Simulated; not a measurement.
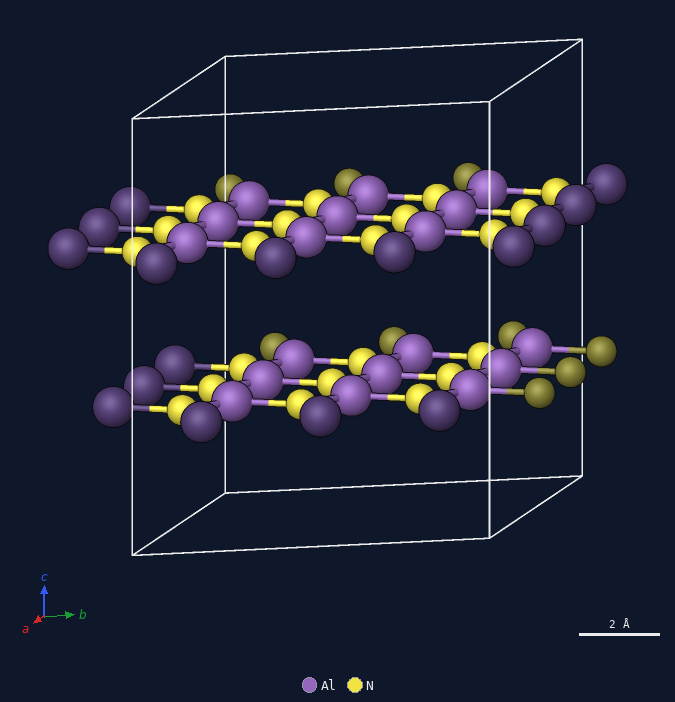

**Figure 1.** The input geometry (ball-and-stick view of the 3 × 3 repeat of the cell, with the vacuum cut short, seen slightly off an axis; neighbours outside the cell are drawn fainter).

## AlN: single-point calculation

The run: single-point calculation of AlN (slab, 4 atoms in the cell). Method and program: DFT, PBE, dispersion d3bj, plane waves, PAW, PAW set soft_1, no spin polarisation.

Some settings of this run were made unusual or wrong on purpose.

The input
```yaml
crystal:
  lattice:
    - [3.1210849957, 0.0, 0.0]
    - [-1.5605424979, 2.7029388937, 0.0]
    - [0.0, 0.0, 17.5]
  atoms:
    - { symbol: Al, position: [0.3333333333, 0.6666666667, 0.2571428571] }
    - { symbol: "N", position: [0.6666666667, 0.3333333333, 0.2571428571] }
    - { symbol: Al, position: [0.5, 1.3333333333, 0.4971428571] }
    - { symbol: "N", position: [0.8333333333, 1.0, 0.4971428571] }
basis:
  ecutwfc: 420
kpoints:
  mp_grid: { grid: [1, 1, 1] }
hamiltonian:
  xc: pbe
  pseudopotentials: { kind: paw, paw: { folder: soft_1 } }
  dispersion: d3bj
scf:
  occupations: { method: gaussian, width: 0.05 }
  max_iter: 100
output:
  forces: true
  eigenvalues: true
efield:
  axis: 3
  dipole_correction: true
  ramp_width: 0.04
```

Hardware: 1 thread of Intel Xeon (Sapphire Rapids), 32 GiB of memory available, shared host.

Launched with:
```bash
dft run input.yaml --threads 1 --pin off --max-ram 3072MiB --backend cpu --events-out ev --progress --plain --runs-dir out
```

Output
```
Engine: dft, x86_64-unknown-linux-gnu
Pseudopotentials: kind: paw
Pseudopotential: Al, paw, valence charge 3, recommended cutoff 420 eV (normal), [file]
Pseudopotential: N, paw, valence charge 5, recommended cutoff 420 eV (normal), [file]
Functional definition: PBE
  parameter kappa = 0.804
  parameter beta = 0.06672455060314922
  exchange = pbe_x(kappa = kappa, mu = beta*pi^2/3)
  correlation = pbe_c(beta = beta)
Crystal: 4 atoms, lattice volume = 147.632 Å³
Basis set: ecut = 420 eV, 2855 PW (Γ), exchange–correlation on 48×48×240 points (8 copies of the dense FFT grid, shifted against one another)
Bands: 12, of which v1, the nominal top of the filled ones, is band 8 counted from 1 (7 counted from 0)
Symmetry: 1 space group operations
Space group: P1 (ITA 1), of the structure as read, at distance tolerance 5.3e-5 Å
k-points: 1
Non-local potential: Al, projectors of the file, l = 0: 2, l = 1: 2, l = 2: 1
Non-local potential: N, projectors of the file, l = 0: 2, l = 1: 2, l = 2: 1
PAW form: soft (Blöchl's): semilocal exchange-correlation on the pseudo side does not see the compensation charge
PAW one-centre angular grid: Al, 110 points (default); XC on 64 Gauss nodes
PAW one-centre angular grid: N, 110 points (default); XC on 64 Gauss nodes
Initial density: superposition of atomic densities (neutral atoms: chi_scale 0, normalization atom)
Initial wavefunctions: pseudopotential atomic-orbital guess
Functional: x = pbe(κ = 0.804, μ = 0.2195149727645171), c = pbe(β = 0.06672455060314922)
SCF iter   1: F=—  HF=-1850.045101 eV  |F-HF|=—  |Δ(HF+E_count)|=         —  Δρ=1.31e-1  dr2=3.12e1  ethr=3.10e-3  p=0.000 e·Å  D=3.71e-6 V/Å  ΔV_dip=-0.00 eV  dr2_dipole=3.74e-7  V_vac-E_F(+/−)=9.67/9.67 eV  ⟨swp⟩=6.0  Hψ=85  notcnv=0
efield: sawtooth ramp at fractional position 0.8571 (placed from the atoms, in the widest stretch of the axis that holds none; the zero of the levels goes with the place), width 0.0400; the density the first Hamiltonian is built on has a dipole p = 0.000 e·Å; the dipole correction subtracts the counter field D = 3.71e-6 V/Å, which shifts the + side's vacuum level by -0.00 eV against the − side's; the planar-averaged density in the ramp window peaks in size at 4.4e-6 e/Å³
preconditioner: auto → none  [insulator: Δε(μ)=6.566 eV  Ē_g=12.103 eV  σ=0.050 eV  W_gap=1.00  n_scr=10 (ndim 8)  ℏωp=12.2 eV  f_vac=0.477  D(μ)=0.00/eV (n_scr^D=0)  ε∞_Penn≈2.0]
SCF iter   2: F=—  HF=-1842.443862 eV  |F-HF|=—  |Δ(HF+E_count)|=    7.60e0  Δρ=8.73e-2  dr2=7.09e0  ethr=3.10e-3  p=-0.000 e·Å  D=-4.75e-4 V/Å  ΔV_dip=0.01 eV  dr2_dipole=5.88e-7  V_vac-E_F(+/−)=3.67/3.66 eV  ⟨swp⟩=4.0  Hψ=46  notcnv=0
SCF iter   3: F=—  HF=-1840.657280 eV  |F-HF|=—  |Δ(HF+E_count)|=    1.79e0  Δρ=3.02e-2  dr2=5.07e-1  ethr=3.10e-3  p=-0.001 e·Å  D=-8.29e-4 V/Å  ΔV_dip=0.01 eV  dr2_dipole=3.36e-7  V_vac-E_F(+/−)=5.38/5.37 eV  ⟨swp⟩=2.0  Hψ=32  notcnv=0
SCF iter   4: F=—  HF=-1840.730862 eV  |F-HF|=—  |Δ(HF+E_count)|=   7.36e-2  Δρ=5.61e-3  dr2=3.60e-1  ethr=3.10e-3  p=0.001 e·Å  D=9.83e-4 V/Å  ΔV_dip=-0.02 eV  dr2_dipole=2.54e-5  V_vac-E_F(+/−)=3.98/3.99 eV  ⟨swp⟩=3.0  Hψ=32  notcnv=0
SCF iter   5: F=—  HF=-1840.648835 eV  |F-HF|=—  |Δ(HF+E_count)|=   8.20e-2  Δρ=2.23e-3  dr2=4.72e-3  ethr=2.25e-3  p=-0.001 e·Å  D=-9.67e-4 V/Å  ΔV_dip=0.02 eV  dr2_dipole=2.37e-7  V_vac-E_F(+/−)=4.73/4.71 eV  ⟨swp⟩=4.0  Hψ=26  notcnv=0
SCF iter   6: F=—  HF=-1840.646734 eV  |F-HF|=—  |Δ(HF+E_count)|=   2.10e-3  Δρ=4.63e-4  dr2=2.95e-4  ethr=2.95e-5  p=-0.000 e·Å  D=-4.44e-4 V/Å  ΔV_dip=0.01 eV  dr2_dipole=7.96e-7  V_vac-E_F(+/−)=4.83/4.82 eV  ⟨swp⟩=3.0  Hψ=20  notcnv=0
SCF iter   7: F=—  HF=-1840.646914 eV  |F-HF|=—  |Δ(HF+E_count)|=   1.79e-4  Δρ=9.64e-5  dr2=2.21e-5  ethr=1.84e-6  p=-0.002 e·Å  D=-1.95e-3 V/Å  ΔV_dip=0.03 eV  dr2_dipole=1.23e-5  V_vac-E_F(+/−)=4.87/4.84 eV  ⟨swp⟩=3.0  Hψ=20  notcnv=0
SCF iter   8: F=—  HF=-1840.646839 eV  |F-HF|=—  |Δ(HF+E_count)|=   7.45e-5  Δρ=6.53e-5  dr2=2.04e-5  ethr=1.38e-7  p=0.000 e·Å  D=4.48e-4 V/Å  ΔV_dip=-0.01 eV  dr2_dipole=1.29e-5  V_vac-E_F(+/−)=4.85/4.86 eV  ⟨swp⟩=2.0  Hψ=18  notcnv=0
SCF iter   9: F=—  HF=-1840.646834 eV  |F-HF|=—  |Δ(HF+E_count)|=   4.66e-6  Δρ=2.67e-5  dr2=2.40e-6  ethr=1.27e-7  p=-0.000 e·Å  D=-3.35e-4 V/Å  ΔV_dip=0.01 eV  dr2_dipole=1.52e-6  V_vac-E_F(+/−)=4.86/4.85 eV  ⟨swp⟩=2.0  Hψ=16  notcnv=0
SCF iter  10: F=—  HF=-1840.646834 eV  |F-HF|=—  |Δ(HF+E_count)|=   4.31e-7  Δρ=9.28e-6  dr2=1.93e-7  ethr=1.50e-8  p=-0.001 e·Å  D=-6.74e-4 V/Å  ΔV_dip=0.01 eV  dr2_dipole=6.30e-8  V_vac-E_F(+/−)=4.86/4.85 eV  ⟨swp⟩=3.0  Hψ=20  notcnv=0
SCF iter  11: F=-1840.646834 eV  HF=-1840.646834 eV  |F-HF|=2.23e-9  |Δ(HF+E_count)|=   3.24e-8  Δρ=1.53e-6  dr2=4.21e-9  ethr=6.25e-10  p=-0.001 e·Å  D=-7.42e-4 V/Å  ΔV_dip=0.01 eV  dr2_dipole=1.27e-9  V_vac-E_F(+/−)=4.86/4.85 eV  ⟨swp⟩=8.0  Hψ=73  notcnv=0
SCF 1 converged in 11 iterations: F = -1840.646834 eV  dr2 = 4.21e-9
  greatest PAW one-centre occupation: 0.754 electrons in one spin orbital (limit 2), on the N atom at site 3 (counted from 0), in its partial waves of l = 1
```

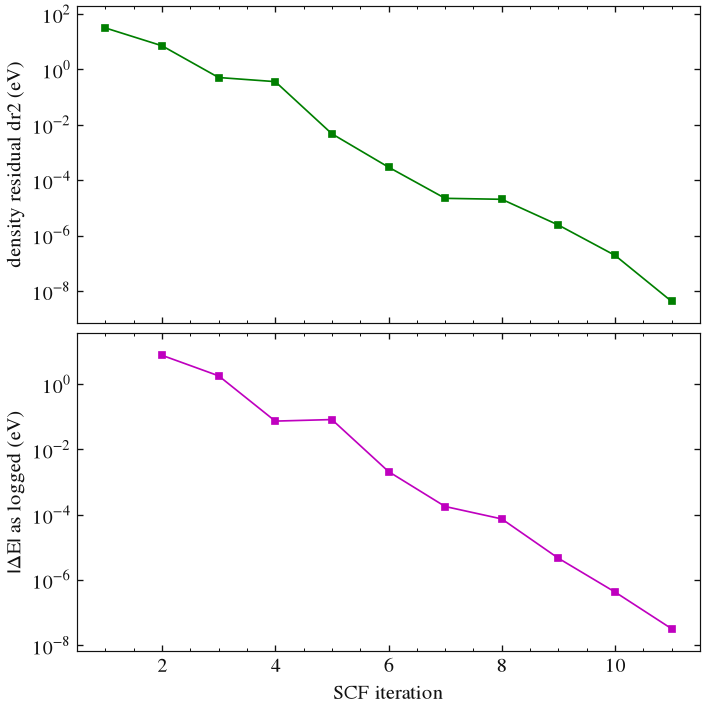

**Figure 2.** Convergence of the self-consistent field: density residual dr2 and size of the energy change against the SCF iteration. The residual falls at every step.

```
SCF converged after 11 iterations
Free energy (F): -1840.646834 eV
Harris-Foulkes:  -1840.646834 eV  (|F-HF|=2.23e-9)
Internal energy: -1840.646834 eV  (E = F + TS)
E sigma→0 (E₀):  -1840.646834 eV
Fermi energy:    -1.012067 eV
Dipole field:    D = -0.000798 V/Å  (p = -0.000651 e·Å, saw-weighted, corrected)
Work function:   Φ+ = 4.8630 eV   Φ− = 4.8490 eV
Levels:          The Fermi level and band energies are counted from a zero that moves with the ramp; work functions are not
--- Per-component energies (eV) ---
  E_band       = -99.180263
  E_kinetic    = 323.119499
  E_local      = -3338.996890  (includes V_loc(G=0)·N_el)
  E_nonlocal   = 80.433432
  E_hartree    = 1546.356586
  E_xc         = -193.572279
  E_vxc        = -207.896041  (∫ρ·V_xc dr)
  E_paw        = -1196.085851  (= ΣΔE_a)
  E_vpaw       = -48.555294  (= ΣTr[D̂ρ^β])
  E_aug_tail   = 0.001961  (compensation charges beyond the density's cutoff)
  E_efield     = 0.000000  (sawtooth field / dipole correction)
  E_vefield    = 0.000001  (∫n·V_field dr)
  E_ewald      = 938.574247
  E_disp       = -0.477539  (pairwise vdW)
  E_smearing   = -0.000000  (= −TS)
  E_closure    = -0.000000  (closes the sum)
  Σ components = -1840.646834   (vs F -1840.646834, Δ=0.00e0)
--- Forces (eV/Å), atoms counted from 1 ---
  atom   1  Al    -0.00264315     0.00419304     0.11587624
  atom   2  N     -0.00432339    -0.00015598    -0.02477712
  atom   3  Al     0.00685261    -0.00136034    -0.12137041
  atom   4  N      0.00011329    -0.00267670     0.03035282
  max |Σ_I F_I| component: 8.15e-5 eV/Å
--- Band table (eV) ---
  k-point 0: bands = ["-15.5501", "-15.5069", "-4.7710", "-4.1093", "-2.4202", "-2.4193", "-2.4077", "-2.4058", "0.3816", "1.6975", "3.2306", "4.1207"]
```

Outcome

| quantity | value |
| --- | --- |
| outcome | converged |
| electrons treated | 16 |
| free energy | −1840.6468 eV |
| Fermi energy | −1.012 eV |
| gap on the k-point mesh | 2.79 eV |
| largest force (length of the vector) | 0.122 eV/Å |
| wall time | 0.65 s |
| peak memory | 0.35 GiB |

This input holds a deliberate fault: one k-point for a small cell (`kpoints.mp_grid.grid`). One point cannot sample the zone of a small cell. The run converged all the same; its numbers are those of the faulty input and shouldn't be used.
